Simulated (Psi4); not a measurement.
## GeHCl$_{3}$: single-point calculation

System: GeHCl$_{3}$, SMILES [Cl][GeH]([Cl])[Cl].
Method: B3LYP/cc-pVDZ, RKS (Psi4 1.11).

The geometry comes from this level: PBE0-D4/def2-TZVP.

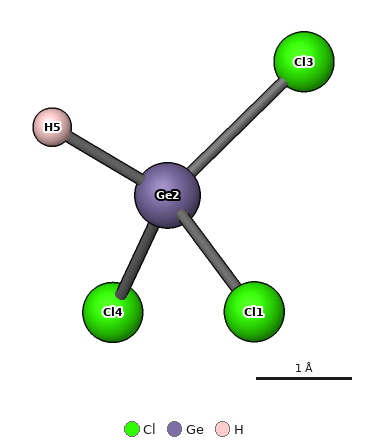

*The structure (ball-and-stick view, seen at a tilt; atoms are numbered from 1 in the order of the input). Sticks mark near contacts.*

Key numbers

| quantity | value |
| --- | --- |
| outcome | converged |
| total energy | −3458.709361 hartree |
| basis functions | 86 |
| HOMO | −8.93 eV |
| LUMO | −1.62 eV |
| dipole moment | 1.51 D |
| hardware | 1 thread of Intel Xeon @ 2.60GHz (Ice Lake), 24 GiB of memory available, shared host |
| wall time | 50 s |
| peak memory | 0.52 GiB |

Remarks

These settings are looser than, or depart from, a standard set-up, so the numbers are not reference values for this system.

Input file (job.in)
```
memory 1600 MB

molecule molecule1 {
  0 1
  Cl    -1.177700    -0.012800     1.700700
  Ge     0.102400     0.090600     0.006200
  Cl     1.117900    -1.767600    -0.185300
  Cl    -1.095100     0.385600    -1.725800
  H      1.102600     1.230700     0.163000
  symmetry c1
}

set basis cc-pVDZ
set reference rks
set puream true
set scf_type pk
set dft_radial_points 15
set dft_spherical_points 26

e, wfn = energy('b3lyp', return_wfn=True)
print_variables()
```

Launched with:
```bash
psi4 job.in job.out -n 1
```

Log
```
Psi4 1.11 release

   => Loading Basis Set <=

    Name: CC-PVDZ
    Role: ORBITAL
    Keyword: BASIS

         ---------------------------------------------------------
                                   SCF
                              RKS Reference
                        1 Threads,   1525 MiB Core
         ---------------------------------------------------------

  ==> Geometry <==

    Molecular point group: c1
    Full point group: C1

    Geometry (in Angstrom), charge = 0, multiplicity = 1:

       Center              X                  Y                   Z               Mass
    ------------   -----------------  -----------------  -----------------  -----------------
         CL          -1.001401322857     0.214279486159     1.738150100472    34.968852682000
         GE           0.278698677143     0.317679486159     0.043650100472    73.921177761000
         CL           1.294198677143    -1.540520513841    -0.147849899528    34.968852682000
         CL          -0.918801322857     0.612679486159    -1.688349899528    34.968852682000
         H            1.278898677143     1.457779486159     0.200450100472     1.007825032230

  Running in c1 symmetry.

  Rotational constants: A =      0.07144  B =      0.07144  C =      0.04049 [cm^-1]
  Rotational constants: A =   2141.81142  B =   2141.68660  C =   1213.81869 [MHz]
  Nuclear repulsion =  559.185580250140447

  Charge       = 0
  Multiplicity = 1
  Electrons    = 84
  Nalpha       = 42
  Nbeta        = 42

  ==> Algorithm <==

  SCF Algorithm Type is PK.
  DIIS enabled.
  MOM disabled.
  Fractional occupation disabled.
  Guess Type is SAD.
  Energy threshold   = 1.00e-06
  Density threshold  = 1.00e-06
  Integral threshold = 1.00e-12

  ==> Primary Basis <==

  Basis Set: CC-PVDZ
    Blend: CC-PVDZ
    Number of shells: 38
    Number of basis functions: 86
    Number of Cartesian functions: 91
    Spherical Harmonics?: true
    Max angular momentum: 2

  ==> DFT Potential <==

   => LibXC <=

    Version 7.1.2

   => Composite Functional: B3LYP <=

    B3LYP Hyb-GGA Exchange-Correlation Functional

    Deriv               =              1
    GGA                 =           TRUE
    Meta                =          FALSE

    Exchange Hybrid     =           TRUE
    MP2 Hybrid          =          FALSE

   => Exchange Functionals <=

    0.0800   Slater exchange
    0.7200         Becke 88

   => Exact (HF) Exchange <=

    0.2000               HF

   => Correlation Functionals <=

    0.1900   Vosko, Wilk & Nusair (VWN5_RPA)
    0.8100   Lee, Yang & Parr

   => LibXC Density Thresholds  <==

    XC_HYB_GGA_XC_B3LYP:  1.00E-15

   => Molecular Quadrature <=

    Radial Scheme          =       TREUTLER
    Pruning Scheme         =           NONE
    Nuclear Scheme         =       TREUTLER

    Blocking Scheme        =         OCTREE
    BS radius alpha        =              1
    Pruning alpha          =              1
    Radial Points          =             15
    Spherical Points       =             26
    Total Points           =           1862
    Total Blocks           =             30
    Max Points             =            151
    Max Functions          =             86
    Weights Tolerance      =       1.00E-15

  ==> Integral Setup <==

  Using in-core PK algorithm.
   Calculation information:
      Number of atoms:                   5
      Number of AO shells:              38
      Number of primitives:            245
      Number of atomic orbitals:        91
      Number of basis functions:        86

      Integral cutoff                 1.00e-12
      Number of threads:                 1

  Performing in-core PK
  Using 13998822 doubles for integral storage.
  We computed 259674 shell quartets total.
  Whereas there are 274911 unique shell quartets.

  ==> DiskJK: Disk-Based J/K Matrices <==

    J tasked:                  Yes
    K tasked:                  Yes
    wK tasked:                  No
    Memory [MiB]:             1139
    Schwarz Cutoff:          1E-12

  Cached 100.0% of DFT collocation blocks in 0.005 [GiB].

  Minimum eigenvalue in the overlap matrix is 1.4051079517E-02.
  Reciprocal condition number of the overlap matrix is 4.1129074748E-03.
    Using symmetric orthogonalization.

  ==> Pre-Iterations <==

  SCF Guess: Superposition of Atomic Densities via on-the-fly atomic UHF (no occupation information).

   -------------------------
    Irrep   Nso     Nmo
   -------------------------
     A         86      86
   -------------------------
    Total      86      86
   -------------------------

  ==> Iterations <==

                        Total Energy        Delta E     RMS |[F,P]|

   @RKS iter SAD: -3455.32349987973021   -3.45532e+03   0.00000e+00
   @RKS iter   1: -3458.10153329848572   -2.77803e+00   1.29676e-02 DIIS/ADIIS
   @RKS iter   2: -3458.15263561490247   -5.11023e-02   1.38297e-02 DIIS/ADIIS
   @RKS iter   3: -3458.69736020361916   -5.44725e-01   1.66753e-03 DIIS/ADIIS
   @RKS iter   4: -3458.70639921775819   -9.03901e-03   7.97194e-04 DIIS/ADIIS
   @RKS iter   5: -3458.70933573303364   -2.93652e-03   7.27321e-05 DIIS
   @RKS iter   6: -3458.70935962938938   -2.38964e-05   1.73973e-05 DIIS
   @RKS iter   7: -3458.70936096463083   -1.33524e-06   1.24372e-06 DIIS
   @RKS iter   8: -3458.70936097182221   -7.19137e-09   3.65882e-07 DIIS
  Energy and wave function converged.

  ==> Post-Iterations <==

   Electrons on quadrature grid:
      Ntotal   =   84.0022793072 ; deviation = 2.279e-03

    Orbital Energies [Eh]
    ---------------------

    Doubly Occupied:

       1A   -399.488312     2A   -101.538952     3A   -101.534185
       4A   -101.534009     5A    -49.753823     6A    -44.346012
       7A    -44.345992     8A    -44.345189     9A     -9.473384
      10A     -9.469353    11A     -9.469200    12A     -7.238587
      13A     -7.234955    14A     -7.234818    15A     -7.232200
      16A     -7.231285    17A     -7.227774    18A     -7.227591
      19A     -7.227110    20A     -7.226980    21A     -6.324211
      22A     -4.515579    23A     -4.515378    24A     -4.512582
      25A     -1.329593    26A     -1.327928    27A     -1.326156
      28A     -1.325094    29A     -1.324448    30A     -0.867822
      31A     -0.831208    32A     -0.830599    33A     -0.574646
      34A     -0.430418    35A     -0.425744    36A     -0.423098
      37A     -0.355715    38A     -0.354604    39A     -0.341362
      40A     -0.339350    41A     -0.338056    42A     -0.328126

    Virtual:

      43A     -0.059473    44A     -0.006103    45A     -0.000611
      46A      0.053501    47A      0.208725    48A      0.217233
      49A      0.229657    50A      0.232208    51A      0.303709
      52A      0.304770    53A      0.380028    54A      0.381032
      55A      0.395313    56A      0.493517    57A      0.520617
      58A      0.523129    59A      0.576764    60A      0.584975
      61A      0.601833    62A      0.604823    63A      0.669806
      64A      0.677923    65A      0.679638    66A      0.702936
      67A      0.707948    68A      0.713348    69A      0.727282
      70A      0.729015    71A      0.742080    72A      0.756711
      73A      0.760767    74A      0.785689    75A      0.797756
      76A      0.814981    77A      0.818425    78A      0.959809
      79A      0.975825    80A      0.980439    81A      1.236056
      82A      1.240886    83A      1.269765    84A      1.457607
      85A      1.458522    86A      1.825617

    Final Occupation by Irrep:
              A
    DOCC [    42 ]
    NA   [    42 ]
    NB   [    42 ]

  @RKS Final Energy: -3458.70936097182221

   => Energetics <=

    Nuclear Repulsion Energy =            559.1855802501404469
    One-Electron Energy =               -5915.5101812308621447
    Two-Electron Energy =                2030.1850837684564794
    DFT Exchange-Correlation Energy =    -132.5698437595571590
    Empirical Dispersion Energy =           0.0000000000000000
    VV10 Nonlocal Energy =                  0.0000000000000000
    Total Energy =                      -3458.7093609718222069

Computation Completed

Properties will be evaluated at   0.000000,   0.000000,   0.000000 [a0]

Properties computed using the SCF density matrix

 Multipole Moments:

 ------------------------------------------------------------------------------------
     Multipole            Electronic (a.u.)      Nuclear  (a.u.)        Total (a.u.)
 ------------------------------------------------------------------------------------

 L = 1.  Multiply by 2.5417464519 to convert [e a0] to [Debye]
 Dipole X            :          1.2093950           -0.8405712            0.3688238
 Dipole Y            :          1.4201633           -0.9581349            0.4620284
 Dipole Z            :          0.1952231           -0.1315090            0.0637142
 Magnitude           :                                                    0.5946098

 ------------------------------------------------------------------------------------

	total time  =         48 seconds =       0.80 minutes

  Variable Map:
  ----------------------------------------------------------------------------
  "CURRENT ENERGY"              =>   -3458.709360971822
  "CURRENT REFERENCE ENERGY"    =>   -3458.709360971822
  "DD SOLVATION ENERGY"         =>       0.000000000000
  "DFT FUNCTIONAL TOTAL ENERGY" =>   -3458.709360971822
  "DFT TOTAL ENERGY"            =>   -3458.709360971822
  "DFT VV10 ENERGY"             =>       0.000000000000
  "DFT XC ENERGY"               =>    -132.569843759557
  "GRID ELECTRONS ALPHA"        =>      42.001139653592
  "GRID ELECTRONS BETA"         =>      42.001139653592
  "GRID ELECTRONS TOTAL"        =>      84.002279307183
  "NUCLEAR REPULSION ENERGY"    =>     559.185580250140
  "ONE-ELECTRON ENERGY"         =>   -5915.510181230862
  "PCM POLARIZATION ENERGY"     =>       0.000000000000
  "PE ENERGY"                   =>       0.000000000000
  "SCF ITERATION ENERGY"        =>   -3458.709360971822
  "SCF ITERATIONS"              =>       8.000000000000
  "SCF TOTAL ENERGY"            =>   -3458.709360971822
  "TWO-ELECTRON ENERGY"         =>    2030.185083768456
  "XC GRID RADIAL POINTS"       =>      15.000000000000
  "XC GRID SPHERICAL POINTS"    =>      26.000000000000
  "XC GRID TOTAL POINTS"        =>    1862.000000000000

  Array Variable Map:
  ----------------------------------------------------------------------------
  "CURRENT DIPOLE"              =>       0.368823796706 ... 0.063714157717 1 by 3
  "SCF DIPOLE"                  =>       0.368823796706 ... 0.063714157717 1 by 3
  "SCF TOTAL ENERGIES"          =>   -3455.323499879730 ... -3458.709360971822 1 by 9

    Psi4 run time: 0:00:48.64
```

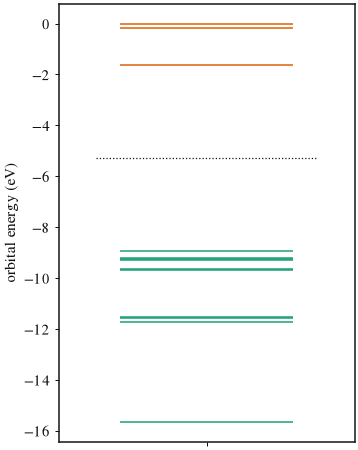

*Orbital energies near the frontier; the dotted line parts filled from empty levels, and levels within 0.02 eV of each other stand side by side.*

Highest filled −8.93 eV, lowest empty −1.62 eV, 7.31 eV apart.
